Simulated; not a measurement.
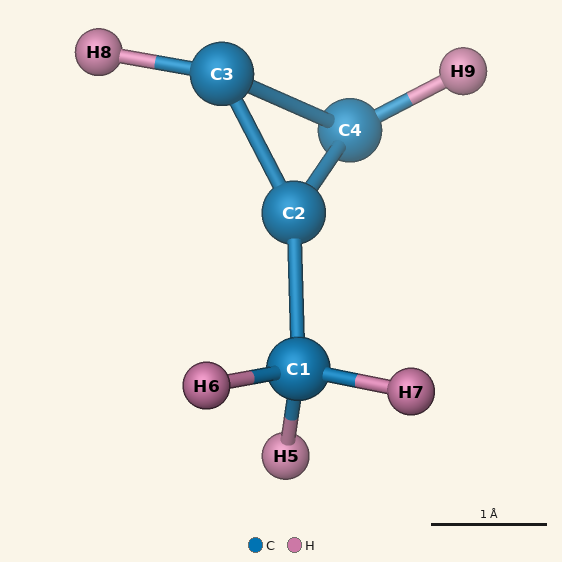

Orthographic view. Atoms fade into the background with distance from the viewer. Charge −1, singlet. Computed geometry: PBE-D4/def2-SVPD optimisation. No frequency run is at hand to confirm it as a minimum.

Write a Z-matrix (Å, degrees) in the order of the atom numbers, with these reference atoms: 2 to 1; 3 to 2, 1; 4 to 2, 3, 1; 5 to 1, 2, 3; 6 to 1, 5, 2; 7 to 1, 6, 5; 8 to 3, 2, 4; 9 to 4, 2, 3.

```
C  
C    1   1.493
C    2   1.363   1   143.3
C    2   1.405   3    75.0   1   173.0
H    1   1.112   2   108.6   3   126.4
H    1   1.112   5   109.5   2   123.1
H    1   1.113   6   108.3   5  -115.6
H    3   1.111   2   125.9   4   108.5
H    4   1.116   2   119.0   3    98.1
```

Timing: a run of the calculation behind this (9 atoms in its input) took 29 s on 2 threads of AMD EPYC 7R32. The host was shared, and the program was a development build.
